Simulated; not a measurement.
# SrHfO3 (model cell, started as cubic perovskite with Hf in the octahedra), mode at q = (-0.5, -0.5, -0.5) of 175.8i cm⁻¹, pattern of space group no. 167: energy from the parent against largest atomic shift, fitted and tested on a withheld row

System: SrHfO3 (model cell, started as cubic perovskite with Hf in the octahedra), mode at q = (-0.5, -0.5, -0.5) of 175.8i cm⁻¹, pattern of space group no. 167, 2 Sr, 2 Hf and 6 O in the cell. Cell as run: a = 5.807, b = 5.807, c = 5.807 Å, angles 90.0, 60.0, 60.0°, 10 atoms. From the study “SrHfO3 (model cell, started as cubic perovskite with Hf in the octahedra): following an unstable mode”.

Method: DFT PBEsol, scalar-relativistic, plane waves, PAW; PAW set soft_1. Settings shared by all rows: cutoff 420 eV. Each path keeps the symmetry of its pattern, so a lower phase may lie along a pattern not tried. Spin-orbit coupling is left out, which can matter for the heavy elements here. The starting cell was built on a prototype and not taken from a measurement, so the phase need not exist.

The table, with one value held back:

| largest atomic shift (Å) | energy from the parent (meV/atom) |
| --- | --- |
| 0 | 0.00 |
| 0.04 | -0.87 |
| 0.08 | -3.40 |
| 0.14 | -9.87 |
| 0.22 | ? |
| 0.32 | -34.32 |
| 0.45 | -29.18 |
| 0.6 | 50.90 |

Q: Fit the rows given and predict the energy from the parent at largest atomic shift = 0.22 Å.

**Law.** Measured from the parent, where it is zero, the energy is expanded in even powers of the amplitude, as for a mode whose two signs are alike. In symbols, E = c2 u² + c4 u⁴ + c6 u⁶, with energy from the parent in meV/atom.

**Fit.** Least squares on 6 rows gives c2 = -539.581, c4 = 2032.8 and c6 = -392.312.

| largest atomic shift (Å) | computed | fit | computed − fit |
| --- | --- | --- | --- |
| 0.04 | -0.87 | -0.858 | -0.012 |
| 0.08 | -3.40 | -3.370 | -0.030 |
| 0.14 | -9.87 | -9.798 | -0.072 |
| 0.32 | -34.32 | -34.359 | 0.039 |
| 0.45 | -29.18 | -29.165 | -0.015 |
| 0.6 | 50.90 | 50.898 | 0.002 |

The quadratic term is negative, so the parent is unstable along this mode; the fit's minimum lies at u = 0.372 Å, 36.8 meV/atom down.

**Prediction.** At largest atomic shift = 0.22 Å the law predicts -21.398 meV/atom. The computed value is -21.47 meV/atom, 0.072 below the prediction (0.3 % of it). The row lies between fitted rows, so this is an interpolation. The miss is 2 times the rms residual of the fit, 0.036.

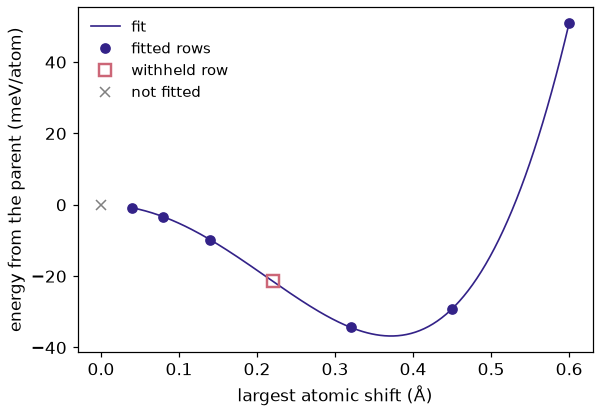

The rows, the fitted law and the withheld row.

Wall times in the study that this comes from, which may hold more runs than are used here (PBEsol, SrHfO3, cutoff 420 eV), all on 4 threads of Arm Neoverse V1, shared host:

| run | atoms | k-mesh | q-mesh | runs | wall time |
| --- | --- | --- | --- | --- | --- |
| SCF | 5 | 4×4×4 | – | 1 | 0.89 s |
| cell relaxation | 5 | 6×6×6 | – | 1 | 7.2 s |
| cell relaxation | 5 | 8×8×8 | – | 1 | 3.8 s |
| DFPT phonons | 5 | 8×8×8 | – | 1 | 90 s |
| DFPT phonons | 5 | 8×8×8 | 4×4×4 | 1 | 18 min |
| SCF | 10 | 6×6×6 | – | 16 | 3.6 to 7.1 s each |
| cell relaxation | 10 | 6×6×6 | – | 2 | 13 to 52 s each |
| DFPT phonons | 10 | 6×6×6 | – | 1 | 9.8 min |

[Hosts, paths, dates, database ids (printed as entryN), source tags and the programs' standing remarks are cut or masked in the printed files.]
